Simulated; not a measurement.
# fcc Au(111) / fcc Al(111) interface: transmission and 2AR, part 2 of 2

Wanted: 2AR for the fcc Au(111) / fcc Al(111) interface, at several levels.

unnamed code; plane-wave DFT, PBE, PAW files; ballistic transport by layer matching (Landauer), zero bias; PAW set soft_1 (the session's first sound run).

So far, transmission per spin nearest the Fermi level: step 2 (transmission: PBE) 0.710.

**6. Transmission: LDA**

The functional changes to LDA at the same atoms, which shifts d bands against the Fermi level. To save time only the energies from -0.06 to 0.06 eV are solved. The mesh is 50×50 and the cutoff, the files' own for this level, 420 eV.

This step: plane-wave DFT, LDA, PAW files; ballistic transport by layer matching (Landauer), zero bias; PAW set soft_1.

File input.yaml:

```yaml
crystal:
  lattice:
    - [2.8730526337, 0.0, 0.0]
    - [-1.4365263169, 2.4881365672, 0.0]
    - [0.0, 0.0, 42.2268365803]
  atoms:
    - { symbol: Au, position: [0.0, 0.0, 0.0236816224] }
    - { symbol: Au, position: [0.3333333333, 0.6666666667, 0.0798581899] }
    - { symbol: Au, position: [0.6666666667, 0.3333333333, 0.1360347575] }
    - { symbol: Au, position: [0.0, 0.0, 0.192211325] }
    - { symbol: Au, position: [0.3333333333, 0.6666666667, 0.2483878925] }
    - { symbol: Au, position: [0.6666666667, 0.3333333333, 0.30456446] }
    - { symbol: Au, position: [0.0, 0.0, 0.3607410275] }
    - { symbol: Au, position: [0.3333333333, 0.6666666667, 0.416917595] }
    - { symbol: Au, position: [0.6666666667, 0.3333333333, 0.4730941626] }
    - { symbol: Al, position: [0.0, 0.0, 0.5286497181] }
    - { symbol: Al, position: [0.3333333333, 0.6666666667, 0.5835842617] }
    - { symbol: Al, position: [0.6666666667, 0.3333333333, 0.6385188053] }
    - { symbol: Al, position: [0.0, 0.0, 0.6934533489] }
    - { symbol: Al, position: [0.3333333333, 0.6666666667, 0.7483878925] }
    - { symbol: Al, position: [0.6666666667, 0.3333333333, 0.8033224361] }
    - { symbol: Al, position: [0.0, 0.0, 0.8582569797] }
    - { symbol: Al, position: [0.3333333333, 0.6666666667, 0.9131915233] }
    - { symbol: Al, position: [0.6666666667, 0.3333333333, 0.9681260669] }
kpoints:
  mp_grid: { grid: [15, 15, 1] }
hamiltonian:
  xc: lda
  pseudopotentials: { kind: paw, paw: { folder: soft_1 }, xc_functional: pbe }
scf:
  occupations: { method: fermi_dirac, width: 0.1 }
output:
  transmission:
    leads: [[3, 4], [12, 13]]
    kmesh: [50, 50]
    e_range: [-0.06, 0.06]
    de: 0.04
  write_potential: true
  write_density: true
  volumetric_format: npy
```

Launch:

```
> dft run input.yaml --threads 4 --pin off --max-ram 15360MiB --backend cpu --events-out ev --progress --plain --runs-dir out
```

Numbers of over 12 decimals in the logs are rounded to 6 here.

What it wrote:

```text
[...]
Crystal: 18 atoms, lattice volume = 301.861 Å³
Basis set: ecut = 420 eV, 5925 PW (Γ)
Bands: 119, of which v1, the nominal top of the filled ones, is band 99 counted from 1 (98 counted from 0)
Symmetry: 12 space group operations
[...]
k-points: 27 of 225
[...]
SCF iter   1: F=—  HF=-120431.755634 eV  |F-HF|=—  |Δ(HF+E_count)|=         —  Δρ=1.29e-1  dr2=2.36e3  ethr=3.10e-3  ⟨swp⟩=7.1  Hψ=12846  notcnv=0  defer=33
[...]
SCF iter  13: F=-120413.804885 eV  HF=-120413.804885 eV  |F-HF|=8.13e-9  |Δ(HF+E_count)|=   9.42e-9  Δρ=7.23e-7  dr2=8.64e-9  ethr=5.05e-11  ⟨swp⟩=11.2  Hψ=10930  notcnv=0
SCF 1 converged in 13 iterations: F = -120413.804885 eV  dr2 = 8.64e-9
[...]
transmission: 704 of 7020 steps passed
transmission: 1408 of 7020 steps passed
[...]
transmission: 7020 of 7020 steps passed
SCF converged after 13 iterations
Free energy (F): -120413.804885 eV
[...]
Internal energy: -120413.588222 eV  (E = F + TS)
E sigma→0 (E₀):  -120413.696553 eV
Entropy (-TS):   -0.216663 eV (-12.037 meV/atom)
Fermi energy:    14.158332 eV
[...]
--- Band table (eV; the first three rows and the last of 27) ---
  k-point 0: bands = [... 95 lower, 11.8720, 11.8720, 12.0622, 12.0718, 12.0718, 12.9247, 14.0543, 15.5764, ... 16 higher]
  k-point 1: bands = [... 95 lower, 11.8608, 11.8809, 12.0811, 12.4993, 12.6172, 13.4844, 14.2035, 15.6985, ... 16 higher]
  k-point 2: bands = [... 95 lower, 11.9217, 12.1053, 12.3344, 13.0966, 13.2784, 14.4340, 14.6306, 16.0816, ... 16 higher]
  k-point 26: bands = [... 95 lower, 12.5879, 12.9033, 13.4149, 13.4149, 14.6450, 14.6450, 14.8085, 15.4104, ... 16 higher]
--- Transmission ---
  basis      : 61 plane waves across, 30 finite elements along
  points     : 234, standing for a mesh of 50 x 50
[...]
channels       : 7.836000e-1 a spin
[...]
slowest decay  : 0.0531 /Å at (0.0800, 0.0000)
[...]
channels       : 1.378000e0 a spin
[...]
slowest decay  : 0.0530 /Å at (0.3000, 0.3000)
  junction   : crystal 0 to crystal 1, 10.98 to 29.74 Å
    transmission   : 7.149414e-1 a spin
[...]
```

The job ended after 63 s (4 threads of Arm Neoverse V1, shared host; peak memory 1.3 GiB).

This step gave:

```
free energy                        : -120413.8049 eV
energy at zero smearing            : -120413.6966 eV
Fermi energy                       : 14.16 eV
step of the lead's potential       : 2.4 meV
step of the upper lead's potential : 6.8 meV
```

Per spin. Table of transmission, zone mean by energy, zero at the Fermi level:

```csv
energy (eV),"transmission, zone mean"
-0.0600,0.709
-0.0200,0.715
0.0200,0.729
0.0600,0.738
```

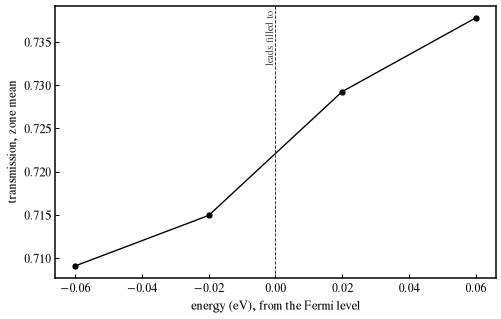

Transmission, zone mean, plotted against energy.

Over the solved energies the transmission per spin lies between 0.709 and 0.738, out of 0.794 channels of the lead on average (up to 0.81).

**7. Resistance: LDA**

This step: plane-wave DFT, LDA, PAW files; ballistic transport by layer matching (Landauer), zero bias; specific resistance of one interface, 1/T less the mean of the leads' 1/N; PAW set soft_1.

This step gave:

* area resistance: 0.3619 fΩ m²
* T over the leads' mean channel count: 0.6643
* twice the interface resistance (2AR, or 2AR* for magnets): 0.7238 fΩ m²

Twice the interface resistance is 0.724 fΩ m² here, against 0.733 in the first run; 66.4 % of the two leads' mean channel count pass, 66.6 % before.

**8. Transmission: r2SCAN, cutoff 500 eV**

The same with r2SCAN, the dearer rung. To save time only the energies from -0.06 to 0.06 eV are solved. The mesh is 50×50 and the cutoff, the files' own for this level, 500 eV.

This step: plane-wave DFT, r2SCAN, PAW files; ballistic transport by layer matching (Landauer), zero bias; PAW set soft_1.

Changes to input.yaml since step 6:

```diff
@@ -27,4 +27,4 @@
 hamiltonian:
-  xc: lda
-  pseudopotentials: { kind: paw, paw: { folder: soft_1 }, xc_functional: pbe }
+  xc: r2scan
+  pseudopotentials: { kind: paw, paw: { folder: soft_1 } }
 scf:
```

What it wrote:

```text
[...]
Crystal: 18 atoms, lattice volume = 301.861 Å³
Basis set: ecut = 500 eV, 7605 PW (Γ), exchange–correlation on 96×96×1280 points (64 copies of the dense FFT grid, shifted against one another)
Bands: 119, of which v1, the nominal top of the filled ones, is band 99 counted from 1 (98 counted from 0)
Symmetry: 12 space group operations
[...]
k-points: 27 of 225
[...]
SCF iter   1: F=—  HF=-123361.217192 eV  |F-HF|=—  |Δ(HF+E_count)|=         —  Δρ=8.95e-2  dr2=1.25e3  dr2_τ=1.69e0  ethr=3.10e-3  ⟨swp⟩=6.5  Hψ=12677  notcnv=0  defer=39
[...]
SCF iter  13: F=-123350.251759 eV  HF=-123350.251759 eV  |F-HF|=8.38e-9  |Δ(HF+E_count)|=   1.54e-9  Δρ=5.42e-7  dr2=8.91e-9  dr2_τ=1.43e-10  ethr=5.05e-11  ⟨swp⟩=2.0  Hψ=5396  notcnv=0
SCF 1 converged in 13 iterations: F = -123350.251759 eV  dr2 = 8.91e-9
[...]
transmission: 796 of 7956 steps passed
transmission: 1596 of 7956 steps passed
[...]
transmission: 7956 of 7956 steps passed
SCF converged after 13 iterations
Free energy (F): -123350.251759 eV
[...]
Internal energy: -123350.050008 eV  (E = F + TS)
E sigma→0 (E₀):  -123350.150884 eV
Entropy (-TS):   -0.201751 eV (-11.208 meV/atom)
Fermi energy:    14.414336 eV
[...]
--- Band table (eV; the first three rows and the last of 27) ---
  k-point 0: bands = [... 95 lower, 11.8445, 11.8805, 12.0434, 12.0434, 12.3245, 13.2280, 14.3424, 15.9566, ... 16 higher]
  k-point 1: bands = [... 95 lower, 11.8532, 11.8835, 12.0528, 12.6380, 12.7746, 13.7676, 14.4968, 16.0858, ... 16 higher]
  k-point 2: bands = [... 95 lower, 11.9987, 12.0771, 12.4087, 13.2854, 13.4514, 14.7298, 14.9372, 16.4884, ... 16 higher]
  k-point 26: bands = [... 95 lower, 12.7097, 12.9939, 13.5685, 13.5685, 15.0625, 15.0625, 15.2072, 15.8379, ... 16 higher]
--- Transmission ---
  basis      : 73 plane waves across, 34 finite elements along
  points     : 234, standing for a mesh of 50 x 50
[...]
channels       : 8.100000e-1 a spin
[...]
slowest decay  : 0.0218 /Å at (0.0800, 0.0000)
[...]
channels       : 1.286800e0 a spin
[...]
slowest decay  : 0.0485 /Å at (0.3400, 0.3000)
  junction   : crystal 0 to crystal 1, 10.98 to 29.74 Å
    transmission   : 7.041835e-1 a spin
[...]
```

It took 1.7 min on 4 threads; peak memory 2.2 GiB.

Numbers from this step:

| Quantity | Value |
| --- | --- |
| free energy | -123350.2518 eV |
| energy at zero smearing | -123350.1509 eV |
| Fermi energy | 14.41 eV |
| step of the lead's potential | 2.3 meV |
| step of the upper lead's potential | 10.2 meV |

Per spin. The transmission, zone mean by energy, zero at the Fermi level:

```csv
energy (eV),"transmission, zone mean"
-0.0600,0.683
-0.0200,0.704
0.0200,0.713
0.0600,0.715
```

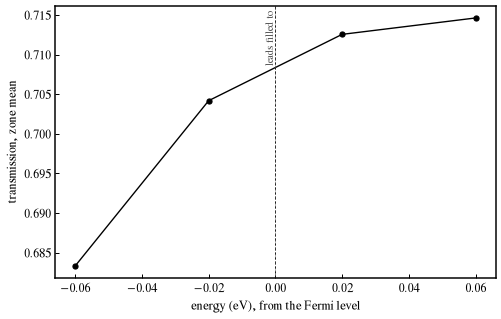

Transmission, zone mean, plotted against energy.

Over the solved energies the transmission per spin lies between 0.683 and 0.715, out of 0.803 channels of the lead on average (up to 0.81).

**9. Resistance: r2SCAN**

This step: plane-wave DFT, r2SCAN, PAW files; ballistic transport by layer matching (Landauer), zero bias; specific resistance of one interface, 1/T less the mean of the leads' 1/N; PAW set soft_1.

This step gave:

- area resistance: 0.3808 fΩ m²
- T over the leads' mean channel count: 0.6702
- twice the interface resistance (2AR, or 2AR* for magnets): 0.7617 fΩ m²

Twice the interface resistance is 0.762 fΩ m² here, against 0.733 in the first run; 67.0 % of the two leads' mean channel count pass, 66.6 % before.

**10. Transmission: PBE with spin-orbit coupling, k-mesh 13×13×1, least span asked of the mesh across the current 70 Å**

Heavy elements are present, so the run is repeated with two-component spinors; it costs several times more and takes a coarser mesh. To save time only the energies from -0.04 to 0.04 eV are solved. The mesh is 30×30 and the cutoff, the files' own for this level, 420 eV.

This step: plane-wave DFT, PBE, fully relativistic PAW files, spin-orbit coupling; ballistic transport by layer matching (Landauer), zero bias; PAW set soft_1.

Changes to input.yaml since step 8:

```diff
@@ -25,6 +25,6 @@
 kpoints:
-  mp_grid: { grid: [15, 15, 1] }
+  mp_grid: { grid: [13, 13, 1] }
 hamiltonian:
-  xc: r2scan
-  pseudopotentials: { kind: paw, paw: { folder: soft_1 } }
+  xc: pbe
+  pseudopotentials: { kind: paw_fr, paw: { folder: soft_1 } }
 scf:
@@ -34,7 +34,7 @@
     leads: [[3, 4], [12, 13]]
-    kmesh: [50, 50]
-    e_range: [-0.06, 0.06]
+    kmesh: [30, 30]
+    e_range: [-0.04, 0.04]
     de: 0.04
-  write_potential: true
-  write_density: true
-  volumetric_format: npy
+magnetization:
+  noncollinear: true
+  spin_orbit: true
```

What it wrote:

```text
[...]
non-collinear run that drives no moment, with spin-orbit: no starting moment large enough to seed its density (crystal.atoms[].spin), no starting occupations that ask for one, no magnetisation constraint and no magnetic field, so the semilocal B_xc is pinned to zero
Crystal: 18 atoms, lattice volume = 301.861 Å³
Basis set: ecut = 420 eV, 5925 PW (Γ)
Bands: 238, of which v1, the nominal top of the filled ones, is band 198 counted from 1 (197 counted from 0)
Symmetry: 12 space group operations + 12 with time reversal
[...]
k-points: 21 of 169
Projection manifold: j_resolved (fully-relativistic pseudo-atomic orbitals)
[...]
SCF iter   1: F=—  HF=-123556.079254 eV  |F-HF|=—  |Δ(HF+E_count)|=         —  Δρ=1.33e-1  dr2=2.84e3  dr2_m=0.00e0 (ungated)  ethr=3.10e-3  |M|=0.00e0 ∫|m|=0.00e0 μB  |m|>n=0.0e0 m-floor=0.0e0 τ_xc=0.0e0  β_m=0.30  ⟨swp⟩=6.2  Hψ=12171  notcnv=0  defer=86
[...]
spin=Noncollinear: Kerker preconditioning applied to the charge; magnetization (m_x, m_y, m_z) channels mix plain (no charge-response kernel on spin).
SCF iter   2: F=—  HF=-123542.054626 eV  |F-HF|=—  |Δ(HF+E_count)|=    1.40e1  Δρ=5.15e-2  dr2=6.77e2  dr2_m=0.00e0 (ungated)  ethr=3.10e-3  |M|=0.00e0 ∫|m|=0.00e0 μB  |m|>n=0.0e0 m-floor=0.0e0 τ_xc=0.0e0  β_m=0.38  ⟨swp⟩=2.6  Hψ=5105  notcnv=0  defer=256
[...]
SCF iter  14: F=-123536.630635 eV  HF=-123536.630635 eV  |F-HF|=1.02e-8  |Δ(HF+E_count)|=   1.80e-9  Δρ=6.33e-7  dr2=1.05e-8  dr2_m=0.00e0 (ungated)  ethr=5.05e-11  |M|=0.00e0 ∫|m|=0.00e0 μB  |m|>n=0.0e0 m-floor=0.0e0 τ_xc=0.0e0  ⟨swp⟩=11.6  Hψ=8825  notcnv=0
SCF 1 converged in 14 iterations: F = -123536.630635 eV  dr2 = 1.05e-8
[...]
transmission: 288 of 2730 steps passed
transmission: 558 of 2730 steps passed
[...]
transmission: 2730 of 2730 steps passed
SCF converged after 14 iterations
Magnetization: |M| = 0.0000 μB,  M = (+0.0000, +0.0000, +0.0000) μB
Absolute magnetization: 0.0000 μB (∫|m|)
  site 0: m = (+0.0000, +0.0000, +0.0000) μB, |m| = 0.0000 μB  (R = 1.19 Å)
  site 1: m = (+0.0000, +0.0000, +0.0000) μB, |m| = 0.0000 μB  (R = 1.19 Å)
  site 2: m = (+0.0000, +0.0000, +0.0000) μB, |m| = 0.0000 μB  (R = 1.19 Å)
  site 3: m = (+0.0000, +0.0000, +0.0000) μB, |m| = 0.0000 μB  (R = 1.19 Å)
  site 4: m = (+0.0000, +0.0000, +0.0000) μB, |m| = 0.0000 μB  (R = 1.19 Å)
  site 5: m = (+0.0000, +0.0000, +0.0000) μB, |m| = 0.0000 μB  (R = 1.19 Å)
  site 6: m = (+0.0000, +0.0000, +0.0000) μB, |m| = 0.0000 μB  (R = 1.19 Å)
  site 7: m = (+0.0000, +0.0000, +0.0000) μB, |m| = 0.0000 μB  (R = 1.19 Å)
  site 8: m = (+0.0000, +0.0000, +0.0000) μB, |m| = 0.0000 μB  (R = 1.19 Å)
  site 9: m = (+0.0000, +0.0000, +0.0000) μB, |m| = 0.0000 μB  (R = 1.18 Å)
  site 10: m = (+0.0000, +0.0000, +0.0000) μB, |m| = 0.0000 μB  (R = 1.18 Å)
  site 11: m = (+0.0000, +0.0000, +0.0000) μB, |m| = 0.0000 μB  (R = 1.18 Å)
  site 12: m = (+0.0000, +0.0000, +0.0000) μB, |m| = 0.0000 μB  (R = 1.18 Å)
  site 13: m = (+0.0000, +0.0000, +0.0000) μB, |m| = 0.0000 μB  (R = 1.18 Å)
  site 14: m = (+0.0000, +0.0000, +0.0000) μB, |m| = 0.0000 μB  (R = 1.18 Å)
  site 15: m = (+0.0000, +0.0000, +0.0000) μB, |m| = 0.0000 μB  (R = 1.18 Å)
  site 16: m = (+0.0000, +0.0000, +0.0000) μB, |m| = 0.0000 μB  (R = 1.18 Å)
  site 17: m = (+0.0000, +0.0000, +0.0000) μB, |m| = 0.0000 μB  (R = 1.18 Å)
Free energy (F): -123536.630635 eV
[...]
Internal energy: -123536.427208 eV  (E = F + TS)
E sigma→0 (E₀):  -123536.528921 eV
Entropy (-TS):   -0.203426 eV (-11.301 meV/atom)
Fermi energy:    14.477102 eV
[...]
--- Band table (eV; the first three rows and the last of 21) ---
  k-point 0: bands = [... 194 lower, 12.4617, 12.4617, 12.5284, 12.5284, 12.7132, 12.7132, 13.2015, 13.2015, ... 36 higher]
  k-point 1: bands = [... 194 lower, 12.4366, 12.4366, 13.0105, 13.0105, 13.0998, 13.0998, 13.9024, 13.9024, ... 36 higher]
  k-point 2: bands = [... 194 lower, 12.8895, 12.8895, 13.6608, 13.6608, 13.8448, 13.8448, 15.0046, 15.0046, ... 36 higher]
  k-point 20: bands = [... 194 lower, 13.7721, 13.7721, 14.0012, 14.0012, 14.8722, 14.8722, 15.0024, 15.0024, ... 36 higher]
--- Transmission ---
  basis      : 61 plane waves across, 30 finite elements along
  points     : 91, standing for a mesh of 30 x 30
[...]
channels       : 1.566667e0 of both spins
[...]
slowest decay  : 0.0495 /Å at (0.0667, 0.0333)
[...]
channels       : 2.708889e0 of both spins
[...]
slowest decay  : 0.0312 /Å at (0.3333, 0.3000)
  junction   : crystal 0 to crystal 1, 10.98 to 29.74 Å
    transmission   : 1.417300e0 of both spins
[...]
```

Run time: 4.7 min. Hardware: 4 threads; peak memory 4.4 GiB.

Numbers from this step:

| Quantity | Value |
| --- | --- |
| free energy | -123536.6306 eV |
| energy at zero smearing | -123536.5289 eV |
| Fermi energy | 14.48 eV |
| step of the lead's potential | 4.3 meV |
| step of the upper lead's potential | 19.6 meV |

Both spins together. The transmission, zone mean by energy, zero at the Fermi level:

```csv
energy (eV),"transmission, zone mean"
-0.0400,1.40
0.0000,1.42
0.0400,1.42
```

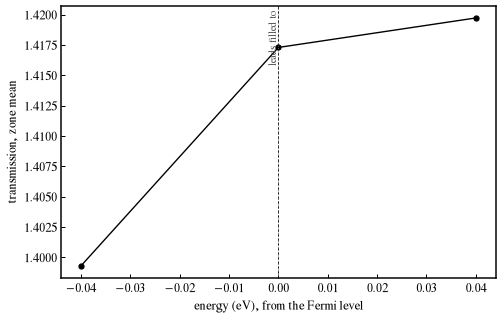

Transmission, zone mean, plotted against energy.

Over the solved energies the transmission, both spins together, lies between 1.40 and 1.42, out of 1.57 channels of the lead on average (up to 1.57).

**11. Resistance: PBE with spin-orbit coupling**

This step: plane-wave DFT, PBE, fully relativistic PAW files, spin-orbit coupling; ballistic transport by layer matching (Landauer), zero bias; specific resistance of one interface, 1/T less the mean of the leads' 1/N; PAW set soft_1.

This step gave:

| Property | Result |
| --- | --- |
| area resistance | 0.3744 fΩ m² |
| T over the leads' mean channel count | 0.6640 |
| twice the interface resistance (2AR, or 2AR* for magnets) | 0.7488 fΩ m² |

Twice the interface resistance is 0.749 fΩ m² here, against 0.733 in the first run; 66.4 % of the two leads' mean channel count pass, 66.6 % before.

**12. Summary of results**

* 2AR, PBE: 0.733 fΩ m²
* 2AR, LDA: 0.724 fΩ m²
* 2AR, r2SCAN: 0.762 fΩ m²
* 2AR, PBE with spin-orbit coupling: 0.749 fΩ m²

In words: One interface gives 2AR = 0.733 fΩ m² (PBE). The functionals span 0.724 to 0.762 fΩ m². A mesh a third as fine gives 0.713 against 0.733 fΩ m². Spin-orbit coupling changes it from 0.73 to 0.75 fΩ m², on a coarser mesh. The formula assumes diffuse scattering between interfaces; layers sit on ideal sites at each metal's own atomic volume.

[Logs are printed without paths, hosts, clocks, repeated set-up lines and the standing remarks that a program may print on its own settings, such as how far it seeks lower states.]

[Hosts, paths, dates, database ids (printed as entryN), source tags and the programs' standing remarks are cut or masked in the printed files.]
